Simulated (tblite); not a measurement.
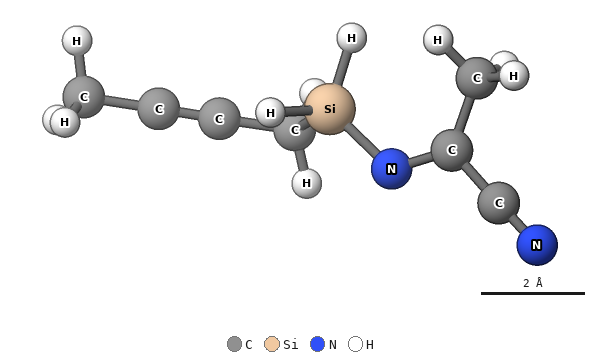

Fig. 1: The starting structure (ball-and-stick view, seen at a tilt).

# Geometry relaxation, with input and output: C$_{7}$H$_{10}$N$_{2}$Si (part 1 of 2)

- system: C$_{7}$H$_{10}$N$_{2}$Si
- method: GFN2-xTB geometry optimisation, gas phase (tblite 0.8.0)

It belongs to a series of runs on one base structure; here: H on C replaced by propynyl.

The program's output
```
step      E/eV     max force
  0    -749.26002    2.355
  1    -749.33891    5.556
  2    -749.45641    1.759
  3    -749.52200    1.581
  4    -749.53761    2.156
  5    -749.58152    0.707
  6    -749.60449    0.483
  7    -749.62567    0.513
  8    -749.64904    0.327
  9    -749.66181    0.308
 10    -749.67389    0.287
 11    -749.68326    0.247
 12    -749.69344    0.234
 13    -749.70298    0.247
 14    -749.71269    0.243
 15    -749.72265    0.202
 16    -749.73222    0.247
 17    -749.74007    0.197
 18    -749.74553    0.189
 19    -749.74920    0.164
 20    -749.75237    0.136
 21    -749.75547    0.139
 22    -749.75872    0.157
 23    -749.76244    0.135
 24    -749.76649    0.185
 25    -749.77049    0.213
 26    -749.77404    0.158
 27    -749.77671    0.105
 28    -749.77864    0.096
 29    -749.78014    0.108
 30    -749.78124    0.086
 31    -749.78217    0.069
 32    -749.78312    0.082
 33    -749.78417    0.109
 34    -749.78524    0.107
 35    -749.78622    0.076
 36    -749.78711    0.071
 37    -749.78801    0.077
 38    -749.78895    0.070
 39    -749.78989    0.083
 40    -749.79077    0.079
 41    -749.79155    0.060
 42    -749.79229    0.074
 43    -749.79312    0.071
 44    -749.79415    0.093
 45    -749.79550    0.108
 46    -749.79717    0.091
 47    -749.79890    0.086
 48    -749.80031    0.171
 49    -749.80143    0.221
 50    -749.80272    0.091
 51    -749.80465    0.123
 52    -749.80609    0.097
 53    -749.80784    0.109
 54    -749.80943    0.100
 55    -749.81094    0.072
 56    -749.81228    0.067
 57    -749.81359    0.080
 58    -749.81478    0.091
 59    -749.81584    0.068
 60    -749.81701    0.092
 61    -749.81849    0.097
 62    -749.82023    0.174
 63    -749.82182    0.121
 64    -749.82320    0.082
 65    -749.82432    0.075
 66    -749.82530    0.076
 67    -749.82592    0.059
 68    -749.82624    0.048
 69    -749.82640    0.032
 70    -749.82655    0.027
 71    -749.82673    0.037
 72    -749.82693    0.035
 73    -749.82711    0.024
 74    -749.82725    0.025
 75    -749.82738    0.025
 76    -749.82750    0.034
 77    -749.82762    0.036
 78    -749.82776    0.026
 79    -749.82793    0.030
 80    -749.82810    0.032
 81    -749.82827    0.043
 82    -749.82842    0.032
 83    -749.82856    0.041
 84    -749.82870    0.030
 85    -749.82883    0.027
 86    -749.82895    0.032
 87    -749.82909    0.036
 88    -749.82929    0.040
 89    -749.82954    0.037
 90    -749.82974    0.030
 91    -749.82989    0.026
 92    -749.83003    0.027
 93    -749.83023    0.032
 94    -749.83054    0.044
 95    -749.83092    0.051
 96    -749.83127    0.054
 97    -749.83163    0.077
 98    -749.83206    0.082
 99    -749.83257    0.064
100    -749.83311    0.058
101    -749.83355    0.060
102    -749.83393    0.051
103    -749.83431    0.073
104    -749.83481    0.067
105    -749.83548    0.045
106    -749.83577    0.041
107    -749.83604    0.052
108    -749.83631    0.042
109    -749.83661    0.045
110    -749.83693    0.035
111    -749.83707    0.028
112    -749.83720    0.034
113    -749.83730    0.026
114    -749.83736    0.029
115    -749.83738    0.016
116    -749.83741    0.016
117    -749.83744    0.015
118    -749.83750    0.016
119    -749.83753    0.013
120    -749.83755    0.014
121    -749.83758    0.017
122    -749.83761    0.016
123    -749.83764    0.014
124    -749.83768    0.014
125    -749.83771    0.012
126    -749.83776    0.016
127    -749.83782    0.024
128    -749.83789    0.030
129    -749.83797    0.026
130    -749.83803    0.017
131    -749.83809    0.015
132    -749.83814    0.024
133    -749.83819    0.028
134    -749.83824    0.021
135    -749.83829    0.014
136    -749.83834    0.013
137    -749.83837    0.019
138    -749.83841    0.020
139    -749.83845    0.012
140    -749.83849    0.016
141    -749.83852    0.018
142    -749.83857    0.024
143    -749.83865    0.023
144    -749.83876    0.026
145    -749.83891    0.031
146    -749.83906    0.031
147    -749.83919    0.026
148    -749.83928    0.020
149    -749.83934    0.019
150    -749.83939    0.019
151    -749.83944    0.019
152    -749.83950    0.027
153    -749.83959    0.022
154    -749.83969    0.030
155    -749.83976    0.018
156    -749.83981    0.015
157    -749.83985    0.013
158    -749.83989    0.015
159    -749.83994    0.018
160    -749.83999    0.017
161    -749.84004    0.022
162    -749.84010    0.016
163    -749.84018    0.021
164    -749.84028    0.023
165    -749.84039    0.029
166    -749.84053    0.042
167    -749.84072    0.046
168    -749.84097    0.059
169    -749.84122    0.047
170    -749.84145    0.081
171    -749.84161    0.047
172    -749.84178    0.038
173    -749.84185    0.053
174    -749.84199    0.051
175    -749.84204    0.015
176    -749.84207    0.013
177    -749.84209    0.010
```

Trajectory as extended XYZ (Å, eV, eV/Å), 11 of the 178 frames kept, from step=0 to step=177
```
20
Properties=species:S:1:pos:R:3:forces:R:3 step=0 energy=-749.26002
C     4.5834    0.0898   -1.1357   -0.7640  -0.4260   0.0360
C     3.3122   -0.0216   -0.3888    0.4780  -0.1260  -0.1500
C     2.2860   -0.1173    0.2278   -0.5960  -0.2480   0.5550
C     1.0009   -0.2179    0.9607    1.2470  -0.1110  -0.0890
Si   -0.3481    0.1120   -0.2901   -0.2910  -0.6380  -1.0680
N    -1.7111   -0.9938   -0.1324    0.2320   0.8150   0.0610
C    -2.9002   -0.5713    0.0411    1.1510  -0.4430   0.0230
C    -3.2805    0.8628    0.1309   -2.3130   0.1470  -0.4200
C    -3.9374   -1.5532    0.1721   -1.2380  -0.9000   0.1690
N    -4.7889   -2.3346    0.2791    1.3950   1.2470  -0.1760
H     4.4709   -0.4982   -2.0954    0.2900   0.7090   0.9750
H     4.7184    1.1665   -1.3423    0.2650  -0.6160  -0.0530
H     5.4215   -0.3279   -0.5266   -0.6290   0.4230  -0.5650
H     1.0121    0.5719    1.7229   -0.0330  -0.4470   0.0630
H     0.8712   -1.2191    1.4023    0.3340   0.4700   0.0120
H    -0.6584    1.5277   -0.1911    0.0640   0.3770   0.0180
H     0.2642   -0.1107   -1.6255   -0.4650  -0.0850   0.2390
H    -3.3326    1.2076    1.1793    0.0130  -0.1950  -0.5490
H    -2.6779    1.5312   -0.4699    0.2260  -0.2100   0.1850
H    -4.3107    0.9067   -0.3313    0.6350   0.2580   0.7350
20
Properties=species:S:1:pos:R:3:forces:R:3 step=18 energy=-749.74553
C     4.5629    0.0839   -1.1098    0.0440  -0.0100   0.0030
C     3.3381   -0.0355   -0.3443    0.0550  -0.0290   0.0010
C     2.3501   -0.1523    0.3255    0.0230   0.0110  -0.1870
C     1.0565   -0.2581    0.9525    0.0680  -0.0130   0.0480
Si   -0.2546    0.1775   -0.3621   -0.0330  -0.0100  -0.0560
N    -1.6407   -0.8004   -0.0840   -0.0630   0.0190   0.0750
C    -2.8588   -0.5169    0.0413   -0.0790   0.0580   0.0120
C    -3.4620    0.8577    0.1107   -0.0480   0.0310  -0.0160
C    -3.8431   -1.5484    0.1692    0.0220  -0.0570   0.0560
N    -4.6895   -2.3122    0.2860    0.0770  -0.0040  -0.0280
H     4.4762   -0.4776   -2.0430   -0.0310   0.0480   0.0560
H     4.7521    1.1331   -1.3453    0.0090  -0.0600   0.0140
H     5.4100   -0.3133   -0.5485   -0.0150   0.0360   0.0140
H     1.0102    0.4444    1.7850   -0.0430   0.0580   0.0670
H     0.9316   -1.2567    1.3669   -0.0660  -0.1090  -0.0670
H    -0.3863    1.6429   -0.3209   -0.0270   0.0470  -0.0210
H     0.0574   -0.2488   -1.7227    0.1300  -0.0300  -0.0250
H    -3.4547    1.1751    1.1538   -0.0570   0.0430  -0.0140
H    -2.8724    1.5585   -0.4720    0.0580  -0.0050   0.0120
H    -4.4881    0.8577   -0.2508   -0.0230  -0.0220   0.0550
20
Properties=species:S:1:pos:R:3:forces:R:3 step=35 energy=-749.78622
C     4.6035    0.0805   -1.0829    0.0100  -0.0080   0.0050
C     3.3723   -0.0457   -0.3303    0.0090  -0.0060  -0.0050
C     2.3537   -0.1660    0.2907   -0.0050   0.0360  -0.0440
C     1.0550   -0.2893    0.9054   -0.0160  -0.0040  -0.0220
Si   -0.2470    0.2107   -0.3989   -0.0660   0.0050  -0.0380
N    -1.6639   -0.6947   -0.0523   -0.0210   0.0070   0.0430
C    -2.8869   -0.4468    0.1039   -0.0250   0.0090  -0.0360
C    -3.5512    0.9016    0.1356    0.0160  -0.0220   0.0070
C    -3.7948   -1.5484    0.2399    0.0380   0.0130  -0.0200
N    -4.5445   -2.4132    0.2955    0.0320   0.0250   0.0480
H     4.5150   -0.4782   -2.0161    0.0220   0.0210   0.0140
H     4.7906    1.1297   -1.3168    0.0150  -0.0320   0.0150
H     5.4479   -0.3147   -0.5174   -0.0110   0.0190   0.0110
H     1.0004    0.3490    1.7890    0.0050  -0.0230   0.0150
H     0.9019   -1.3223    1.2196   -0.0180  -0.0080   0.0270
H    -0.3405    1.6810   -0.4437    0.0100  -0.0280   0.0150
H     0.1115   -0.3266   -1.7087   -0.0150   0.0040  -0.0430
H    -3.5795    1.2604    1.1653   -0.0070  -0.0210  -0.0060
H    -2.9732    1.6044   -0.4597   -0.0350  -0.0040   0.0130
H    -4.5755    0.8390   -0.2309    0.0650   0.0160   0.0010
20
Properties=species:S:1:pos:R:3:forces:R:3 step=53 energy=-749.80784
C     4.6778    0.0808   -1.0062    0.0110   0.0230   0.0060
C     3.3859   -0.0548   -0.3666    0.0190   0.0050  -0.0130
C     2.3282   -0.1822    0.1822   -0.0020  -0.0040  -0.0240
C     1.0192   -0.3337    0.7655    0.0140  -0.0060   0.0310
Si   -0.2937    0.2270   -0.5003    0.0090   0.0230   0.0120
N    -1.7091   -0.6480   -0.0917    0.0090   0.0140  -0.0140
C    -2.9257   -0.4056    0.1151    0.0300   0.0020   0.0370
C    -3.5983    0.9364    0.1535    0.0210  -0.0660   0.0100
C    -3.7574   -1.5457    0.3693   -0.0170   0.0300  -0.0110
N    -4.3830   -2.4874    0.5562   -0.0220   0.0590   0.0120
H     4.6803   -0.4625   -1.9523    0.0330  -0.0180   0.0470
H     4.8880    1.1309   -1.2087    0.0000   0.0220   0.0090
H     5.4605   -0.3141   -0.3574    0.0100  -0.0200  -0.0500
H     0.9660    0.2594    1.6796   -0.0320   0.0230   0.0410
H     0.8704   -1.3785    1.0408   -0.0420  -0.0270  -0.0200
H    -0.3271    1.6999   -0.5030   -0.0260  -0.0180  -0.0250
H    -0.0051   -0.3044   -1.8275    0.0030   0.0060  -0.0660
H    -3.6957    1.2431    1.1974   -0.0260   0.0110  -0.0670
H    -2.9892    1.6667   -0.3779   -0.0690  -0.0600   0.0600
H    -4.5971    0.8834   -0.2808    0.0750   0.0030   0.0270
20
Properties=species:S:1:pos:R:3:forces:R:3 step=71 energy=-749.82673
C     4.7534    0.0881   -0.9147    0.0060   0.0000   0.0000
C     3.4173   -0.0687   -0.3776    0.0010   0.0190  -0.0020
C     2.3186   -0.2039    0.0825   -0.0040   0.0080   0.0020
C     0.9868   -0.3661    0.6092   -0.0020   0.0000  -0.0060
Si   -0.3269    0.2511   -0.6336    0.0040  -0.0220   0.0170
N    -1.7109   -0.6390   -0.1487   -0.0260   0.0070  -0.0140
C    -2.9059   -0.4033    0.1606    0.0030   0.0070   0.0070
C    -3.6095    0.9212    0.1968    0.0040  -0.0050   0.0020
C    -3.7258   -1.5193    0.5330    0.0190   0.0160  -0.0270
N    -4.3777   -2.4142    0.8265   -0.0180  -0.0020   0.0150
H     4.8402   -0.4459   -1.8606    0.0000  -0.0120  -0.0130
H     4.9689    1.1427   -1.0865   -0.0070   0.0130   0.0040
H     5.4893   -0.3111   -0.2168    0.0100  -0.0060   0.0070
H     0.9084    0.1797    1.5526   -0.0060  -0.0010   0.0060
H     0.8117   -1.4222    0.8250    0.0070  -0.0010  -0.0100
H    -0.3755    1.7214   -0.6071   -0.0020   0.0130  -0.0050
H    -0.0963   -0.2275   -1.9934    0.0060  -0.0240   0.0030
H    -3.8324    1.1866    1.2310   -0.0050  -0.0070  -0.0190
H    -2.9842    1.6894   -0.2496    0.0050  -0.0130   0.0170
H    -4.5544    0.8518   -0.3414    0.0050   0.0100   0.0150
20
Properties=species:S:1:pos:R:3:forces:R:3 step=88 energy=-749.82929
C     4.7563    0.1011   -0.9105    0.0020   0.0000   0.0040
C     3.4191   -0.0435   -0.3713    0.0100   0.0040  -0.0120
C     2.3192   -0.1790    0.0864   -0.0010  -0.0040  -0.0030
C     0.9870   -0.3666    0.6047   -0.0050  -0.0070  -0.0140
Si   -0.3276    0.2305   -0.6472    0.0130  -0.0270  -0.0050
N    -1.7202   -0.6493   -0.1688   -0.0150   0.0050   0.0150
C    -2.9103   -0.4061    0.1535   -0.0010  -0.0060  -0.0160
C    -3.6031    0.9236    0.2100    0.0000  -0.0010   0.0110
C    -3.7434   -1.5119    0.5284   -0.0100  -0.0030   0.0110
N    -4.4164   -2.3846    0.8418    0.0240   0.0250  -0.0200
H     4.8370   -0.4384   -1.8546   -0.0060   0.0010   0.0040
H     4.9827    1.1526   -1.0873   -0.0130   0.0100   0.0070
H     5.4900   -0.3031   -0.2123   -0.0030   0.0020   0.0020
H     0.8914    0.1618    1.5560   -0.0050   0.0080  -0.0050
H     0.8318   -1.4294    0.8002   -0.0020  -0.0120   0.0170
H    -0.3745    1.7005   -0.6496   -0.0020   0.0160  -0.0040
H    -0.0760   -0.2844   -1.9901   -0.0080  -0.0060  -0.0050
H    -3.8442    1.1597    1.2469   -0.0030   0.0120  -0.0100
H    -2.9641    1.6991   -0.2033    0.0020  -0.0190   0.0150
H    -4.5398    0.8781   -0.3455    0.0200   0.0000   0.0070
```

Timing: the GFN2-xTB geometry optimisation behind this (20 atoms in its input) needed 1.6 s of wall time on one thread of Arm Neoverse V1, with a peak memory of 0.18 GiB. The host was shared with other jobs.
